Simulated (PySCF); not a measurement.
# C5H7F: core binding energies at several levels of theory, part 3 of 4

PySCF 2.14.0. Atoms count from 0.

## (7) X-ray photoelectron lines: HF, X2C

Job settings and geometry (Å):

```
{"job": {"kind": "xps", "xc": "HF"}, "charge": 0, "multiplicity": 1}
F      0.924373    -2.183676    -0.315221
C      0.681361    -0.969529     0.296185
C      1.251332     0.183299    -0.475675
C      0.366420     1.177495    -0.587267
C     -0.943661     0.844805     0.069014
C     -0.817495    -0.661014     0.349526
H      1.137885    -1.034809     1.302605
H      2.281685     0.190648    -0.837801
H      0.564220     2.140956    -1.064435
H     -1.812484     1.097180    -0.560757
H     -1.064816     1.425492     1.001460
H     -1.294740    -0.979701     1.286535
H     -1.273566    -1.236499    -0.471118
```

With the program's defaults for keys left out, this is: delta-SCF UKS HF, pcX-2 on the ionised atom, pcseg-1 elsewhere, spin-free X2C.

The program printed:

```text
ground state, core basis on atom 0 (F), 150 functions
  cycle   1  E = -292.87612799  |g| = 6.17e-01
  cycle   2  E = -292.95720403  |g| = 3.56e-01
  cycle   3  E = -292.97754871  |g| = 7.15e-02
  cycle   4  E = -292.97910830  |g| = 1.38e-02
  cycle   5  E = -292.97916892  |g| = 3.69e-03
  cycle   6  E = -292.97917426  |g| = 1.07e-03
  cycle   7  E = -292.97917489  |g| = 3.69e-04
  E(ground) = -292.97917489 Eh
hole in F 1s of atom 0
  cycle   1  E = -266.68558491  |g| = 2.56e+00
  cycle   2  E = -267.35196267  |g| = 1.18e+00
  cycle   3  E = -267.58206466  |g| = 8.63e-02
  cycle   4  E = -267.58420984  |g| = 2.15e-02
  cycle   5  E = -267.58448117  |g| = 1.05e-02
  cycle   6  E = -267.58456933  |g| = 3.39e-03
  cycle   7  E = -267.58457942  |g| = 1.17e-03
  cycle   8  E = -267.58458112  |g| = 6.49e-04
  cycle   9  E = -267.58458227  |g| = 4.63e-04
  E(ion) = -267.58458227 Eh   <S^2> = 0.7618   hole on atom = 1.000   binding energy = 691.022 eV
ground state, core basis on atom 1 (C), 150 functions
  cycle   1  E = -292.93227972  |g| = 5.96e-02
  cycle   2  E = -292.93266174  |g| = 3.50e-02
  cycle   3  E = -292.93285087  |g| = 3.56e-03
  cycle   4  E = -292.93285481  |g| = 6.98e-04
  cycle   5  E = -292.93285506  |g| = 2.60e-04
  E(ground) = -292.93285506 Eh
hole in C 1s of atom 1
  cycle   1  E = -281.61520542  |g| = 1.49e+00
  cycle   2  E = -281.91711375  |g| = 8.64e-01
  cycle   3  E = -282.15576052  |g| = 1.56e-01
  cycle   4  E = -282.16516065  |g| = 4.60e-02
  cycle   5  E = -282.16624559  |g| = 1.94e-02
  cycle   6  E = -282.16686339  |g| = 1.22e-02
  cycle   7  E = -282.16728990  |g| = 6.34e-03
  cycle   8  E = -282.16741491  |g| = 3.54e-03
  cycle   9  E = -282.16745535  |g| = 2.43e-03
  cycle  10  E = -282.16748117  |g| = 2.01e-03
  cycle  11  E = -282.16750512  |g| = 1.75e-03
  cycle  12  E = -282.16752451  |g| = 1.63e-03
  cycle  13  E = -282.16755588  |g| = 1.47e-03
  cycle  14  E = -282.16763199  |g| = 8.79e-04
  cycle  15  E = -282.16765188  |g| = 4.59e-04
  E(ion) = -282.16765188 Eh   <S^2> = 0.8282   hole on atom = 1.000   binding energy = 292.936 eV
ground state, core basis on atom 2 (C), 150 functions
  cycle   1  E = -292.92938914  |g| = 3.00e-02
  cycle   2  E = -292.92952200  |g| = 5.75e-03
  cycle   3  E = -292.92953232  |g| = 2.36e-03
  cycle   4  E = -292.92953399  |g| = 5.37e-04
  cycle   5  E = -292.92953418  |g| = 1.10e-04
  E(ground) = -292.92953418 Eh
hole in C 1s of atom 2
  cycle   1  E = -281.69218018  |g| = 1.50e+00
  cycle   2  E = -281.99756895  |g| = 8.87e-01
  cycle   3  E = -282.25693858  |g| = 1.29e-01
  cycle   4  E = -282.26518473  |g| = 3.87e-02
  cycle   5  E = -282.26640790  |g| = 2.17e-02
  cycle   6  E = -282.26758684  |g| = 1.45e-02
  cycle   7  E = -282.26837797  |g| = 1.08e-02
  cycle   8  E = -282.26893207  |g| = 8.23e-03
  cycle   9  E = -282.26941577  |g| = 3.74e-03
  cycle  10  E = -282.26952684  |g| = 1.12e-03
  cycle  11  E = -282.26953082  |g| = 4.36e-04
  E(ion) = -282.26953082 Eh   <S^2> = 0.9002   hole on atom = 1.000   binding energy = 290.073 eV
ground state, core basis on atom 3 (C), 150 functions
  cycle   1  E = -292.92857511  |g| = 2.91e-02
  cycle   2  E = -292.92868038  |g| = 7.96e-03
  cycle   3  E = -292.92869320  |g| = 4.06e-03
  cycle   4  E = -292.92869708  |g| = 3.65e-04
  E(ground) = -292.92869708 Eh
hole in C 1s of atom 3
  cycle   1  E = -281.68081526  |g| = 1.50e+00
  cycle   2  E = -281.97582250  |g| = 9.03e-01
  cycle   3  E = -282.24553081  |g| = 1.34e-01
  cycle   4  E = -282.25459931  |g| = 4.01e-02
  cycle   5  E = -282.25600949  |g| = 2.32e-02
  cycle   6  E = -282.25749874  |g| = 1.70e-02
  cycle   7  E = -282.25879259  |g| = 1.39e-02
  cycle   8  E = -282.25976392  |g| = 1.13e-02
  cycle   9  E = -282.26095553  |g| = 5.48e-03
  cycle  10  E = -282.26117864  |g| = 1.48e-03
  cycle  11  E = -282.26118416  |g| = 5.79e-04
  cycle  12  E = -282.26118501  |g| = 2.32e-04
  E(ion) = -282.26118501 Eh   <S^2> = 0.9923   hole on atom = 1.000   binding energy = 290.278 eV
ground state, core basis on atom 4 (C), 150 functions
  cycle   1  E = -292.92694571  |g| = 2.82e-02
  cycle   2  E = -292.92704858  |g| = 5.02e-03
  cycle   3  E = -292.92705586  |g| = 2.18e-03
  cycle   4  E = -292.92705715  |g| = 3.84e-04
  E(ground) = -292.92705715 Eh
hole in C 1s of atom 4
  cycle   1  E = -281.68208734  |g| = 1.50e+00
  cycle   2  E = -282.02283270  |g| = 7.92e-01
  cycle   3  E = -282.23119071  |g| = 1.14e-01
  cycle   4  E = -282.23689679  |g| = 2.71e-02
  cycle   5  E = -282.23749353  |g| = 1.61e-02
  cycle   6  E = -282.23792697  |g| = 9.38e-03
  cycle   7  E = -282.23816328  |g| = 3.32e-03
  cycle   8  E = -282.23819366  |g| = 1.99e-03
  cycle   9  E = -282.23820554  |g| = 1.75e-03
  cycle  10  E = -282.23821779  |g| = 1.68e-03
  cycle  11  E = -282.23823391  |g| = 1.64e-03
  cycle  12  E = -282.23826745  |g| = 1.57e-03
  cycle  13  E = -282.23839090  |g| = 1.19e-03
  cycle  14  E = -282.23845784  |g| = 5.65e-04
  cycle  15  E = -282.23845943  |g| = 3.44e-04
  E(ion) = -282.23845943 Eh   <S^2> = 0.8282   hole on atom = 1.000   binding energy = 290.852 eV
ground state, core basis on atom 5 (C), 150 functions
  cycle   1  E = -292.92848046  |g| = 2.89e-02
  cycle   2  E = -292.92859411  |g| = 5.62e-03
  cycle   3  E = -292.92860146  |g| = 2.73e-03
  cycle   4  E = -292.92860338  |g| = 4.62e-04
  E(ground) = -292.92860338 Eh
hole in C 1s of atom 5
  cycle   1  E = -281.69117826  |g| = 1.50e+00
  cycle   2  E = -282.03671476  |g| = 7.86e-01
  cycle   3  E = -282.23920587  |g| = 1.11e-01
  cycle   4  E = -282.24436567  |g| = 2.61e-02
  cycle   5  E = -282.24490564  |g| = 1.65e-02
  cycle   6  E = -282.24531894  |g| = 9.29e-03
  cycle   7  E = -282.24554621  |g| = 2.73e-03
  cycle   8  E = -282.24556305  |g| = 8.72e-04
  cycle   9  E = -282.24556408  |g| = 3.27e-04
  E(ion) = -282.24556408 Eh   <S^2> = 0.7874   hole on atom = 1.000   binding energy = 290.700 eV
```

Run time: 24 s. Hardware: 1 thread of Arm Neoverse V2, shared host; peak memory 0.53 GiB.

The holes in one table. −ε is the ground-state orbital energy:

```tsv
hole	stands for	environment	ΔSCF (eV)	−ε (eV)	⟨S²⟩
F1s on F0	F0	fluorine on an sp3 carbon	691.02	715.5	0.762
C1s on C1	C1	allylic sp3 CH bonded to F	292.94	308.0	0.828
C1s on C2	C2	alkene CH	290.07 (doubtful)	305.8	0.900
C1s on C3	C3	alkene CH	290.28 (doubtful)	306.1	0.992
C1s on C4	C4	allylic sp3 CH2	290.85	306.0	0.828
C1s on C5	C5	sp3 CH2 in a ring	290.70	305.8	0.787
```

Doubtful: the ion did not converge, its hole moved, or its ⟨S²⟩ is well above 0.75.

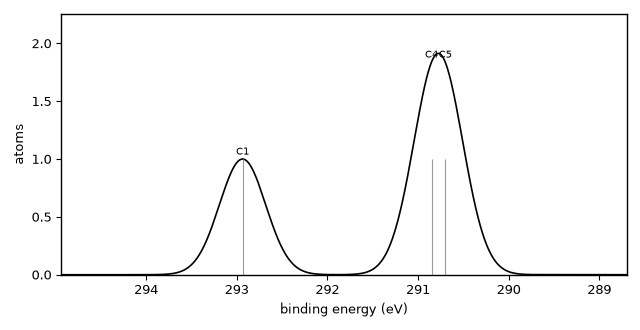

The C1s photoelectron lines, weighted by the number of atoms. Only 3 of the 5 C atoms are covered by sound results. Lines are broadened to a width of 0.60 eV (Gaussian).

## (8) Core-electron binding energies: SCAN, X2C

Settings changed since step 7:

```diff
@@ -1,2 +1,2 @@
-{"job": {"kind": "xps", "xc": "HF"}, "charge": 0, "multiplicity": 1}
+{"job": {"kind": "xps", "basis": "pcX-1"}, "charge": 0, "multiplicity": 1}
 F      0.924373    -2.183676    -0.315221
```

Method: delta-SCF UKS SCAN, pcX-1 on the ionised atom, pcseg-1 elsewhere, spin-free X2C.

The program printed:

```text
ground state, core basis on atom 0 (F), 129 functions
  cycle   1  E = -294.45811725  |g| = 6.33e-01
  cycle   2  E = -294.38966237  |g| = 9.28e-01
  cycle   3  E = -294.53173542  |g| = 9.73e-02
  cycle   4  E = -294.53317560  |g| = 4.52e-02
  cycle   5  E = -294.53361742  |g| = 7.80e-03
  cycle   6  E = -294.53362295  |g| = 5.99e-03
  cycle   7  E = -294.53363280  |g| = 1.17e-03
  cycle   8  E = -294.53363410  |g| = 3.82e-04
  E(ground) = -294.54156122 Eh
hole in F 1s of atom 0
  cycle   1  E = -268.21819061  |g| = 2.57e+00
  cycle   2  E = -267.65782446  |g| = 2.31e+00
  cycle   3  E = -268.82914837  |g| = 7.16e-01
  cycle   4  E = -268.98973228  |g| = 4.34e-01
  cycle   5  E = -269.08356829  |g| = 1.51e-01
  cycle   6  E = -269.09525897  |g| = 5.47e-02
  cycle   7  E = -269.09669751  |g| = 5.12e-03
  cycle   8  E = -269.09670670  |g| = 3.23e-03
  cycle   9  E = -269.09671237  |g| = 1.19e-03
  cycle  10  E = -269.09671310  |g| = 4.12e-04
  E(ion) = -269.11014969 Eh   <S^2> = 0.7569   hole on atom = 1.000   binding energy = 692.024 eV
ground state, core basis on atom 1 (C), 129 functions
  cycle   1  E = -294.53711253  |g| = 3.71e-02
  cycle   2  E = -294.53698703  |g| = 4.21e-02
  cycle   3  E = -294.53733612  |g| = 5.36e-03
  cycle   4  E = -294.53734001  |g| = 4.19e-03
  cycle   5  E = -294.53734482  |g| = 8.19e-04
  cycle   6  E = -294.53734337  |g| = 3.69e-04
  E(ground) = -294.54282083 Eh
hole in C 1s of atom 1
  cycle   1  E = -283.21922051  |g| = 1.51e+00
  cycle   2  E = -281.40044891  |g| = 2.39e+00
  cycle   3  E = -283.60505332  |g| = 6.01e-01
  cycle   4  E = -283.69429333  |g| = 4.44e-01
  cycle   5  E = -283.77008105  |g| = 1.04e-01
  cycle   6  E = -283.77327921  |g| = 5.40e-02
  cycle   7  E = -283.77476145  |g| = 1.34e-02
  cycle   8  E = -283.77484321  |g| = 6.64e-03
  cycle   9  E = -283.77487418  |g| = 1.93e-03
  cycle  10  E = -283.77487982  |g| = 1.02e-03
  cycle  11  E = -283.77488212  |g| = 6.71e-04
  cycle  12  E = -283.77488268  |g| = 4.67e-04
  E(ion) = -283.78061456 Eh   <S^2> = 0.7735   hole on atom = 1.000   binding energy = 292.855 eV
ground state, core basis on atom 2 (C), 129 functions
  cycle   1  E = -294.53766747  |g| = 4.59e-02
  cycle   2  E = -294.53683247  |g| = 7.34e-02
  cycle   3  E = -294.53807616  |g| = 1.39e-02
  cycle   4  E = -294.53812217  |g| = 5.41e-03
  cycle   5  E = -294.53812906  |g| = 1.40e-03
  cycle   6  E = -294.53812907  |g| = 3.85e-04
  E(ground) = -294.54459204 Eh
hole in C 1s of atom 2
  cycle   1  E = -283.29374967  |g| = 1.51e+00
  cycle   2  E = -282.37365666  |g| = 1.95e+00
  cycle   3  E = -283.76814896  |g| = 4.66e-01
  cycle   4  E = -283.83742577  |g| = 2.62e-01
  cycle   5  E = -283.86489487  |g| = 7.34e-02
  cycle   6  E = -283.86706214  |g| = 2.03e-02
  cycle   7  E = -283.86726791  |g| = 7.07e-03
  cycle   8  E = -283.86731253  |g| = 4.04e-03
  cycle   9  E = -283.86732987  |g| = 2.43e-03
  cycle  10  E = -283.86733981  |g| = 1.35e-03
  cycle  11  E = -283.86734247  |g| = 4.61e-04
  E(ion) = -283.87310718 Eh   <S^2> = 0.7891   hole on atom = 1.000   binding energy = 290.386 eV
ground state, core basis on atom 3 (C), 129 functions
  cycle   1  E = -294.53697492  |g| = 5.59e-02
  cycle   2  E = -294.53407933  |g| = 1.18e-01
  cycle   3  E = -294.53770253  |g| = 7.48e-03
  cycle   4  E = -294.53771530  |g| = 4.29e-03
  cycle   5  E = -294.53771995  |g| = 6.09e-04
  cycle   6  E = -294.53771985  |g| = 1.09e-04
  E(ground) = -294.54421880 Eh
hole in C 1s of atom 3
  cycle   1  E = -283.28330061  |g| = 1.51e+00
  cycle   2  E = -282.17710860  |g| = 2.04e+00
  cycle   3  E = -283.74060971  |g| = 5.22e-01
  cycle   4  E = -283.82596389  |g| = 3.04e-01
  cycle   5  E = -283.85382413  |g| = 9.96e-02
  cycle   6  E = -283.85739992  |g| = 2.93e-02
  cycle   7  E = -283.85783198  |g| = 8.61e-03
  cycle   8  E = -283.85790573  |g| = 6.74e-03
  cycle   9  E = -283.85795678  |g| = 3.01e-03
  cycle  10  E = -283.85798953  |g| = 2.01e-03
  cycle  11  E = -283.85799606  |g| = 8.46e-04
  cycle  12  E = -283.85799841  |g| = 4.18e-04
  E(ion) = -283.86382823 Eh   <S^2> = 0.8043   hole on atom = 1.000   binding energy = 290.628 eV
ground state, core basis on atom 4 (C), 129 functions
  cycle   1  E = -294.53690645  |g| = 4.44e-02
  cycle   2  E = -294.53610142  |g| = 6.94e-02
  cycle   3  E = -294.53729273  |g| = 1.41e-02
  cycle   4  E = -294.53734033  |g| = 5.04e-03
  cycle   5  E = -294.53734645  |g| = 5.82e-04
  cycle   6  E = -294.53734731  |g| = 2.08e-04
  E(ground) = -294.54334929 Eh
hole in C 1s of atom 4
  cycle   1  E = -283.28256667  |g| = 1.51e+00
  cycle   2  E = -282.52001022  |g| = 1.87e+00
  cycle   3  E = -283.75231985  |g| = 4.39e-01
  cycle   4  E = -283.77890558  |g| = 3.46e-01
  cycle   5  E = -283.84200229  |g| = 5.96e-02
  cycle   6  E = -283.84351955  |g| = 2.69e-02
  cycle   7  E = -283.84377944  |g| = 7.46e-03
  cycle   8  E = -283.84380589  |g| = 3.81e-03
  cycle   9  E = -283.84382026  |g| = 1.78e-03
  cycle  10  E = -283.84382690  |g| = 1.19e-03
  cycle  11  E = -283.84383587  |g| = 9.24e-04
  cycle  12  E = -283.84384259  |g| = 7.05e-04
  cycle  13  E = -283.84384813  |g| = 4.97e-04
  E(ion) = -283.84915327 Eh   <S^2> = 0.7715   hole on atom = 1.000   binding energy = 291.004 eV
ground state, core basis on atom 5 (C), 129 functions
  cycle   1  E = -294.53718608  |g| = 4.33e-02
  cycle   2  E = -294.53689566  |g| = 5.36e-02
  cycle   3  E = -294.53758470  |g| = 5.36e-03
  cycle   4  E = -294.53758118  |g| = 6.40e-03
  cycle   5  E = -294.53759301  |g| = 5.81e-04
  cycle   6  E = -294.53759263  |g| = 1.88e-04
  E(ground) = -294.54357011 Eh
hole in C 1s of atom 5
  cycle   1  E = -283.29062399  |g| = 1.51e+00
  cycle   2  E = -282.57241163  |g| = 1.85e+00
  cycle   3  E = -283.79362703  |g| = 3.84e-01
  cycle   4  E = -283.83242904  |g| = 2.35e-01
  cycle   5  E = -283.84919753  |g| = 5.46e-02
  cycle   6  E = -283.85022188  |g| = 1.25e-02
  cycle   7  E = -283.85029427  |g| = 6.40e-03
  cycle   8  E = -283.85031310  |g| = 3.99e-03
  cycle   9  E = -283.85032292  |g| = 1.39e-03
  cycle  10  E = -283.85032405  |g| = 3.92e-04
  E(ion) = -283.85543613 Eh   <S^2> = 0.7687   hole on atom = 1.000   binding energy = 290.839 eV
```

Run time: 34 s. Hardware: 1 thread of Arm Neoverse V2, shared host; peak memory 0.53 GiB.

Binding energies by hole, beside the orbital energy of the ground state; the difference holds orbital relaxation and, for a density functional, its self-interaction error:

```tsv
hole	stands for	environment	ΔSCF (eV)	−ε (eV)	⟨S²⟩
F1s on F0	F0	fluorine on an sp3 carbon	692.02	665.6	0.757
C1s on C1	C1	allylic sp3 CH bonded to F	292.85	275.6	0.773
C1s on C2	C2	alkene CH	290.39	273.6	0.789
C1s on C3	C3	alkene CH	290.63	273.9	0.804
C1s on C4	C4	allylic sp3 CH2	291.00	273.9	0.772
C1s on C5	C5	sp3 CH2 in a ring	290.84	273.7	0.769
```

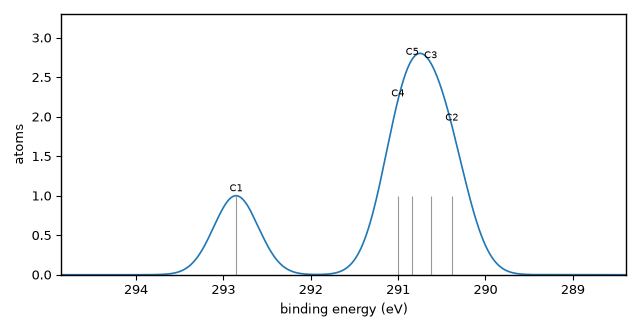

The C1s photoelectron lines, weighted by the number of atoms. Lines are broadened to a width of 0.60 eV (Gaussian).

[end of part 3 of 4]
